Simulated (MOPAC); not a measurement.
# RM1 run of C2HCl3 (trichloroethylene)

What is the adiabatic ionisation energy of C2HCl3 (trichloroethylene) at RM1? 

Program for the calculation: MOPAC 23.2.5.

16 further runs of the same task are left out: 16 set aside as unsound or not needed.

### Step 1. The structure to begin with

C2HCl3 has 6 atoms, charge 0, and is taken as a singlet. As SMILES, `ClC=C(Cl)Cl`. All atoms were displaced at random from a relaxed shape. The run starts from this shape.

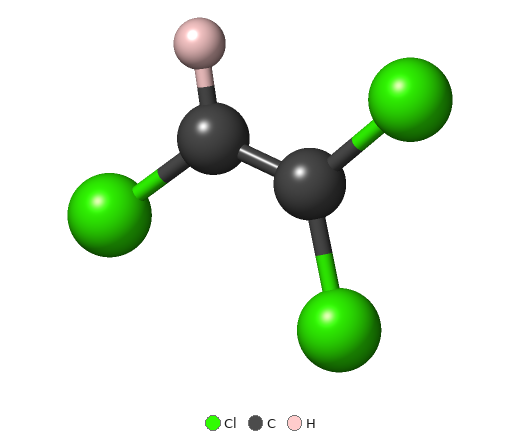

Viewed from a chosen angle; chlorine green, carbon dark grey, hydrogen pink.

### Step 2. A structure relaxation at RM1

mol.mop

```
DISP GRADIENTS CYCLES=300 GNORM=0.01 PRECISE RM1 AUX(PRECISION=6) THREADS=1
C2HCl3

Cl -0.098760 1 -1.856795 1 1.072858 1
C 0.253811 1 -0.264676 1 0.624612 1
C -0.164295 1 0.338244 1 -0.506817 1
Cl -1.141522 1 -0.475593 1 -1.657002 1
Cl 0.242366 1 1.958682 1 -0.878387 1
H 0.898824 1 0.319784 1 1.309056 1
```

On the command line:

```sh
$ mopac mol.mop
```

mol.out, cut to the lines that bear on the results:

```text
MOPAC v23.2.5
RM1 CALCULATION RESULTS
[...]
 *  GNORM      - EXIT WHEN GRADIENT NORM DROPS BELOW 0.010
[...]
           Empirical Formula: C2 H Cl3  =     6 atoms
      MOLECULAR POINT GROUP   :   Cs
[...]
 CYCLE:     1 TIME:   0.000 TIME LEFT:  2.00D  GRAD.:    52.530 HEAT: -1.693180
[...]
 CYCLE:    23 TIME:   0.000 TIME LEFT:  2.00D  GRAD.:     0.009 HEAT: -3.596930
[...]
     SCF FIELD WAS ACHIEVED
[...]
                              SUM =         -3.59693 KCAL/MOL = FINAL HEAT OF FORMATION
          TOTAL ENERGY            =      -1416.11334 EV
          ELECTRONIC ENERGY       =      -3394.87249 EV
          CORE-CORE REPULSION     =       1978.75915 EV
          COSMO AREA              =        128.36 SQUARE ANGSTROMS
          COSMO VOLUME            =        117.73 CUBIC ANGSTROMS
          GRADIENT NORM           =          0.00909          =       0.00371 PER ATOM
          IONIZATION POTENTIAL    =         10.017233 EV
          HOMO LUMO ENERGIES (EV) =        -10.017 -0.444
          NO. OF FILLED LEVELS    =         15
          MOLECULAR WEIGHT        =        131.3889         POINT GROUP:  Cs
[...]
                             CARTESIAN COORDINATES
   1   Cl       -0.117894574    -1.832797206     1.020765017
   2    C        0.278381891    -0.224528135     0.634819275
   3    C       -0.165285363     0.318678432    -0.494476411
   4   Cl       -1.116065522    -0.465504865    -1.616638797
   5   Cl        0.221894242     1.916480012    -0.889225250
   6    H        0.901342949     0.296867484     1.365066823
           Empirical Formula: C2 H Cl3  =     6 atoms
      MOLECULAR POINT GROUP   :   Cs
[...]
              NET ATOMIC CHARGES AND DIPOLE CONTRIBUTIONS
  ATOM NO.   TYPE          CHARGE      No. of ELECS.   s-Pop       p-Pop
    1         Cl          -0.063210        7.0632     1.99141     5.07180
    2          C          -0.058684        4.0587     1.18814     2.87055
    3          C           0.011186        3.9888     1.15701     2.83180
    4         Cl          -0.008681        7.0087     1.99046     5.01822
    5         Cl          -0.047567        7.0476     1.99132     5.05624
    6          H           0.166957        0.8330     0.83304
 DIPOLE           X         Y         Z       TOTAL
 POINT-CHG.     0.667     0.456     0.850     1.173
 HYBRID        -0.127    -0.071    -0.172     0.225
 SUM            0.540     0.385     0.678     0.949
[...]
 * JOB ENDED NORMALLY *
[...]
```

Wall time 0.08 s (1 thread of Arm Neoverse N1, shared host).

The path in brief:

| step | energy from the first frame kept (eV) | largest force (eV/Å) |
| --- | --- | --- |
| 0 | 0.0000 | 1.5413 |
| 1 | -0.0322 | 1.4722 |
| 2 | -0.0649 | 0.4916 |
| 3 | -0.0736 | 0.3077 |
| 4 | -0.0787 | 0.2241 |
| 5 | -0.0804 | 0.0600 |
| 6 | -0.0812 | 0.0760 |
| 7 | -0.0820 | 0.0617 |
| 8 | -0.0823 | 0.0374 |
| 9 | -0.0825 | 0.0190 |
| 10 | -0.0825 | 0.0083 |
| 11 | -0.0825 | 0.0076 |
| 12 | -0.0825 | 0.0068 |
| 13 | -0.0825 | 0.0073 |
| 14 | -0.0825 | 0.0079 |
| 15 | -0.0825 | 0.0078 |
| 16 | -0.0825 | 0.0077 |
| 17 | -0.0825 | 0.0060 |
| 18 | -0.0826 | 0.0030 |
| 19 | -0.0826 | 0.0018 |
| 20 | -0.0826 | 0.0004 |
| 21 | -0.0826 | 0.0003 |
| 22 | -0.0826 | 0.0002 |

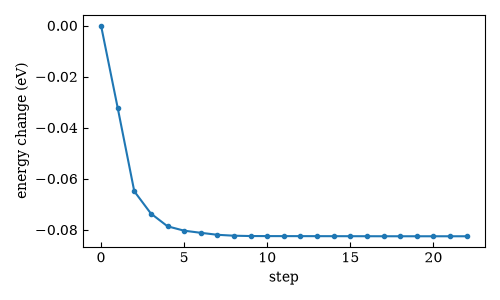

Energy along the run.

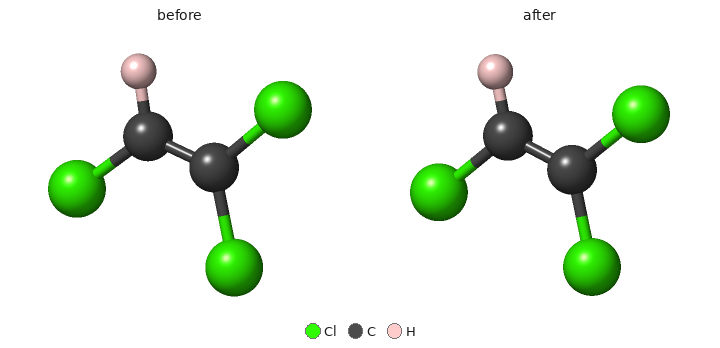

Before and after, at one scale.

After the run. Bond lengths: Cl1–C2 1.701 Å, C2–C3 1.329 Å, C3–Cl4 1.667 Å, C3–Cl5 1.691 Å, C2–H6 1.092 Å. Angles: Cl1–C2–C3 120.1°, C2–C3–Cl4 124.8°, C2–C3–Cl5 120.5°, Cl4–C3–Cl5 114.7°, Cl1–C2–H6 115.6°, C3–C2–H6 124.3°.

### Step 3. The doublet cation: a structure relaxation at RM1

input.mop

```
RM1 UHF DISP DOUBLET GNORM=0.05 CYCLES=300 CHARGE=1 THREADS=1 AUX(PRECISION=6)
RM1 optimise

Cl -0.117895 1 -1.832797 1 1.020765 1
C 0.278382 1 -0.224528 1 0.634819 1
C -0.165285 1 0.318678 1 -0.494476 1
Cl -1.116066 1 -0.465505 1 -1.616639 1
Cl 0.221894 1 1.916480 1 -0.889225 1
H 0.901343 1 0.296867 1 1.365067 1
```

On the command line:

```sh
$ mopac input.mop
```

input.out:

```text
MOPAC v23.2.5
RM1 CALCULATION RESULTS

 *  RM1        - The RM1 Hamiltonian to be used
 *  DOUBLET    - SPIN STATE DEFINED AS A DOUBLET
 *  UHF        - UNRESTRICTED HARTREE-FOCK CALCULATION
 *
 *
 *
 *                 CHARGE ON SYSTEM = +1
 *
 *
 *
 *  THREADS=1  - MULTI-THREADING NOT USED
 *  CYCLES=    - DO A MAXIMUM OF 300 STEPS
 *  GNORM      - EXIT WHEN GRADIENT NORM DROPS BELOW 0.050
 *  AUX        - OUTPUT AUXILIARY INFORMATION
 *  DISP       - PRINT DISPERSION AND HYDROGEN BOND ENERGIES
RM1 UHF DISP DOUBLET GNORM=0.05 CYCLES=300 CHARGE=1 THREADS=1 AUX(PRECISION=6)
 RM1 optimise

   ATOM   CHEMICAL          X               Y               Z
  NUMBER   SYMBOL      (ANGSTROMS)     (ANGSTROMS)     (ANGSTROMS)

     1      Cl         -0.11789500  *  -1.83279700  *   1.02076500  *
     2       C          0.27838200  *  -0.22452800  *   0.63481900  *
     3       C         -0.16528500  *   0.31867800  *  -0.49447600  *
     4      Cl         -1.11606600  *  -0.46550500  *  -1.61663900  *
     5      Cl          0.22189400  *   1.91648000  *  -0.88922500  *
     6       H          0.90134300  *   0.29686700  *   1.36506700  *

          CARTESIAN COORDINATES

    NO.       ATOM           X           Y           Z

     1        Cl         -0.1179     -1.8328      1.0208
     2         C          0.2784     -0.2245      0.6348
     3         C         -0.1653      0.3187     -0.4945
     4        Cl         -1.1161     -0.4655     -1.6166
     5        Cl          0.2219      1.9165     -0.8892
     6         H          0.9013      0.2969      1.3651

           Empirical Formula: C2 H Cl3  =     6 atoms

      MOLECULAR POINT GROUP   :   Cs

 DOUBLET STATE CALCULATION

          UHF CALCULATION, NO. OF ALPHA ELECTRONS =   15
                           NO. OF BETA  ELECTRONS =   14

          Geometry optimization using EF

          DIAGONAL MATRIX USED AS START HESSIAN

 CYCLE:     1 TIME:   0.000 TIME LEFT:  2.00D  GRAD.:   182.659 HEAT:  219.8802
 CYCLE:     2 TIME:   0.008 TIME LEFT:  2.00D  GRAD.:    74.218 HEAT:  213.1765
 CYCLE:     3 TIME:   0.000 TIME LEFT:  2.00D  GRAD.:    63.452 HEAT:  212.2933
 CYCLE:     4 TIME:   0.000 TIME LEFT:  2.00D  GRAD.:    21.258 HEAT:  210.7984
 CYCLE:     5 TIME:   0.008 TIME LEFT:  2.00D  GRAD.:    14.197 HEAT:  210.6244
 CYCLE:     6 TIME:   0.000 TIME LEFT:  2.00D  GRAD.:     6.707 HEAT:  210.5242
 CYCLE:     7 TIME:   0.000 TIME LEFT:  2.00D  GRAD.:     3.167 HEAT:  210.4862
 CYCLE:     8 TIME:   0.000 TIME LEFT:  2.00D  GRAD.:     2.007 HEAT:  210.4736
 CYCLE:     9 TIME:   0.008 TIME LEFT:  2.00D  GRAD.:     1.602 HEAT:  210.4617
 CYCLE:    10 TIME:   0.000 TIME LEFT:  2.00D  GRAD.:     0.751 HEAT:  210.4600
 CYCLE:    11 TIME:   0.000 TIME LEFT:  2.00D  GRAD.:     0.484 HEAT:  210.4592
 CYCLE:    12 TIME:   0.008 TIME LEFT:  2.00D  GRAD.:     0.408 HEAT:  210.4585
 CYCLE:    13 TIME:   0.000 TIME LEFT:  2.00D  GRAD.:     0.191 HEAT:  210.4583
 CYCLE:    14 TIME:   0.000 TIME LEFT:  2.00D  GRAD.:     0.130 HEAT:  210.4583
 CYCLE:    15 TIME:   0.008 TIME LEFT:  2.00D  GRAD.:     0.127 HEAT:  210.4583
 CYCLE:    16 TIME:   0.000 TIME LEFT:  2.00D  GRAD.:     0.140 HEAT:  210.4582
 CYCLE:    17 TIME:   0.000 TIME LEFT:  2.00D  GRAD.:     0.121 HEAT:  210.4582
 CYCLE:    18 TIME:   0.008 TIME LEFT:  2.00D  GRAD.:     0.192 HEAT:  210.4578
 CYCLE:    19 TIME:   0.000 TIME LEFT:  2.00D  GRAD.:     0.195 HEAT:  210.4576
 CYCLE:    20 TIME:   0.000 TIME LEFT:  2.00D  GRAD.:     0.306 HEAT:  210.4575
 CYCLE:    21 TIME:   0.000 TIME LEFT:  2.00D  GRAD.:     0.210 HEAT:  210.4574
 CYCLE:    22 TIME:   0.008 TIME LEFT:  2.00D  GRAD.:     0.094 HEAT:  210.4573
 CYCLE:    23 TIME:   0.000 TIME LEFT:  2.00D  GRAD.:     0.058 HEAT:  210.4573
 CYCLE:    24 TIME:   0.000 TIME LEFT:  2.00D  GRAD.:     0.091 HEAT:  210.4573
 CYCLE:    25 TIME:   0.000 TIME LEFT:  2.00D  GRAD.:     0.031 HEAT:  210.4573

     GRADIENT =  0.03121 IS LESS THAN CUTOFF =  0.05000

 -------------------------------------------------------------------------------
 RM1 UHF DISP DOUBLET GNORM=0.05 CYCLES=300 CHARGE=1 THREADS=1 AUX(PRECISION=6)
 RM1 optimise

     GEOMETRY OPTIMISED USING EIGENVECTOR FOLLOWING (EF).
     SCF FIELD WAS ACHIEVED

                              RM1 CALCULATION

          FINAL HEAT OF FORMATION =        210.45730 KCAL/MOL =     880.55336 KJ/MOL

          TOTAL ENERGY            =     -32442.29523 KCAL/MOL = ELECTRONIC ENERGY + CORE-CORE REPULSION
          ENERGY OF ATOMS         =      32652.75254 KCAL/MOL
                              SUM =        210.45730 KCAL/MOL
          DISPERSION ENERGY       =          0.00000 KCAL/MOL
                              SUM =        210.45730 KCAL/MOL = FINAL HEAT OF FORMATION

          TOTAL ENERGY            =      -1406.83107 EV
          ELECTRONIC ENERGY       =      -3426.17154 EV
          CORE-CORE REPULSION     =       2019.34047 EV
          COSMO AREA              =        125.72 SQUARE ANGSTROMS
          COSMO VOLUME            =        115.03 CUBIC ANGSTROMS

          GRADIENT NORM           =          0.03121          =       0.01274 PER ATOM
          IONIZATION POTENTIAL    =         15.854735 EV
          ALPHA SOMO LUMO (EV)    =        -15.855 -7.267
          BETA  SOMO LUMO (EV)    =        -16.970 -8.541
          NO. OF ALPHA ELECTRONS  =         15
          NO. OF BETA  ELECTRONS  =         14
          MOLECULAR WEIGHT        =        131.3889         POINT GROUP:  Cs

          MOLECULAR DIMENSIONS (Angstroms)

            Atom       Atom       Distance
           Cl     5   Cl     1     4.07675
            H     6   Cl     4     3.60142
           Cl     5    H     6     0.00450

          SCF CALCULATIONS        =         27

          WALL-CLOCK TIME         =      0.070 SECONDS
          COMPUTATION TIME        =      0.062 SECONDS

   ATOM   CHEMICAL          X               Y               Z
  NUMBER   SYMBOL      (ANGSTROMS)     (ANGSTROMS)     (ANGSTROMS)

     1      Cl         -0.10531387  *  -1.76344332  *   0.99999886  *
     2       C          0.26217732  *  -0.27212032  *   0.63545277  *
     3       C         -0.19416452  *   0.33841386  *  -0.55866149  *
     4      Cl         -1.10530580  *  -0.46688789  *  -1.59957366  *
     5      Cl          0.22589653  *   1.85876911  *  -0.84113157  *
     6       H          0.89480454  *   0.33217965  *   1.32116611  *

                             CARTESIAN COORDINATES

   1   Cl       -0.105313866    -1.763443322     0.999998855
   2    C        0.262177322    -0.272120316     0.635452771
   3    C       -0.194164517     0.338413862    -0.558661488
   4   Cl       -1.105305797    -0.466887888    -1.599573662
   5   Cl        0.225896534     1.858769113    -0.841131569
   6    H        0.894804544     0.332179651     1.321166115

           Empirical Formula: C2 H Cl3  =     6 atoms

      MOLECULAR POINT GROUP   :   Cs

          ALPHA EIGENVALUES
 -49.16400 -48.81388 -48.42532 -38.76055 -30.58506 -25.40914 -24.07217 -22.05537
 -21.36919 -19.71617 -18.16613 -18.03502 -17.77217 -17.17250 -15.85474  -7.26652
  -6.29743  -6.13123  -5.41330  -3.23275  -2.17931

           BETA EIGENVALUES
 -48.85454 -48.57782 -48.22123 -38.30012 -30.35891 -25.27286 -23.87691 -21.23037
 -21.06666 -18.61340 -17.83366 -17.52112 -17.20737 -16.96958  -8.54135  -5.98518
  -5.92379  -5.85734  -5.09614  -3.12127  -2.08333

              NET ATOMIC CHARGES AND DIPOLE CONTRIBUTIONS

  ATOM NO.   TYPE          CHARGE      No. of ELECS.   s-Pop       p-Pop
    1         Cl           0.297283        6.7027     1.98828     4.71443
    2          C          -0.018131        4.0181     1.22923     2.78890
    3          C           0.007550        3.9924     1.19332     2.79913
    4         Cl           0.243236        6.7568     1.98970     4.76706
    5         Cl           0.249507        6.7505     1.98979     4.76070
    6          H           0.220554        0.7794     0.77945
 DIPOLE           X         Y         Z       TOTAL
 POINT-CHG.     0.960    -0.008     1.660     1.918
 HYBRID        -0.103    -0.042    -0.151     0.188
 SUM            0.857    -0.049     1.509     1.736

          ATOMIC ORBITAL ELECTRON POPULATIONS

     Atom    s        px        py        pz
    1 Cl   1.98828   1.74884   1.10394   1.86166
    2  C   1.22923   0.90345   0.94155   0.94390
    3  C   1.19332   0.90431   0.95102   0.94379
    4 Cl   1.98970   1.53876   1.71119   1.51711
    5 Cl   1.98979   1.77963   1.08442   1.89665
    6  H   0.77945

                    (SZ)    =    0.500000
                    (S**2)  =    0.756466

          ATOMIC ORBITAL SPIN POPULATIONS

    Atom   Total    s     px     py     pz
         Atomic
    1 Cl  0.2102  0.000  0.138  0.025  0.047
    2  C  0.3433  0.011  0.223  0.031  0.079
    3  C  0.2183  0.003  0.150  0.019  0.046
    4 Cl  0.1129  0.000  0.077  0.009  0.027
    5 Cl  0.1331  0.000  0.089  0.014  0.030
    6  H -0.0178 -0.018

 *                    *
 * JOB ENDED NORMALLY *
 *                    *

 TOTAL JOB TIME:             0.07 SECONDS

 == MOPAC DONE ==
```

Run time: 0.1 s. Hardware: 1 thread of Arm Neoverse N1, shared host.

Steps, from the record of the run:

| step | energy from the first frame kept (eV) | largest force (eV/Å) |
| --- | --- | --- |
| 0 | 0.0000 | 5.5974 |
| 1 | -0.2907 | 2.4083 |
| 2 | -0.3290 | 2.0189 |
| 3 | -0.3938 | 0.5604 |
| 4 | -0.4014 | 0.3765 |
| 5 | -0.4057 | 0.1741 |
| 6 | -0.4074 | 0.0748 |
| 7 | -0.4079 | 0.0511 |
| 8 | -0.4084 | 0.0440 |
| 9 | -0.4085 | 0.0191 |
| 10 | -0.4085 | 0.0143 |
| 11 | -0.4086 | 0.0127 |
| 12 | -0.4086 | 0.0052 |
| 13 | -0.4086 | 0.0031 |
| 14 | -0.4086 | 0.0032 |
| 15 | -0.4086 | 0.0034 |
| 16 | -0.4086 | 0.0027 |
| 17 | -0.4086 | 0.0040 |
| 18 | -0.4086 | 0.0058 |
| 19 | -0.4086 | 0.0082 |
| 20 | -0.4086 | 0.0059 |
| 21 | -0.4086 | 0.0028 |
| 22 | -0.4086 | 0.0019 |
| 23 | -0.4086 | 0.0023 |
| 24 | -0.4086 | 0.0008 |

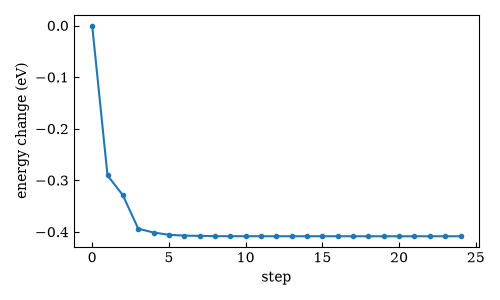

Energy along the run.

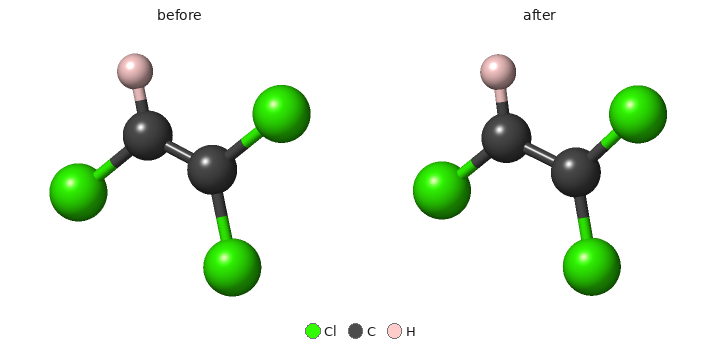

Before and after, at one scale.

After the run. Bond lengths: Cl1–C2 1.579 Å, C2–C3 1.417 Å, C3–Cl4 1.601 Å, C3–Cl5 1.602 Å, C2–H6 1.112 Å. Angles: Cl1–C2–C3 121.8°, C2–C3–Cl4 121.0°, C2–C3–Cl5 118.2°, Cl4–C3–Cl5 120.8°, Cl1–C2–H6 120.2°, C3–C2–H6 118.0°.

### Step 4. Summary of results

Level: RM1.

| quantity | value |
| --- | --- |
| run 1, RM1: total energy at the end | -52.04121 Eh |
| run 1, RM1: dipole moment | 0.95 D |
| run 1, RM1: HOMO energy | -10.02 eV |
| run 1, RM1: LUMO energy | -0.44 eV |
| run 1, RM1: HOMO–LUMO gap | 9.57 eV |
| run 1, RM1: heat of formation | -3.6 kcal/mol |
| doublet cation: total energy at the end | -51.70009 Eh |
| doublet cation: HOMO energy (over α and β) | -15.86 eV |
| doublet cation: LUMO energy (over α and β) | -8.54 eV |
| doublet cation: heat of formation | 210.5 kcal/mol |
| doublet cation: ⟨S²⟩ | 0.756 |
| adiabatic ionisation energy (to the doublet cation, no zero-point term) | 9.282 eV |

**Reading.** The adiabatic ionisation energy (to the doublet cation, no zero-point term) is 9.28 eV (214 kcal/mol). The optimisation (run 1, RM1) took 22 steps and changed the energy by -0.083 eV. The optimisation (doublet cation) took 24 steps and changed the energy by -0.409 eV.
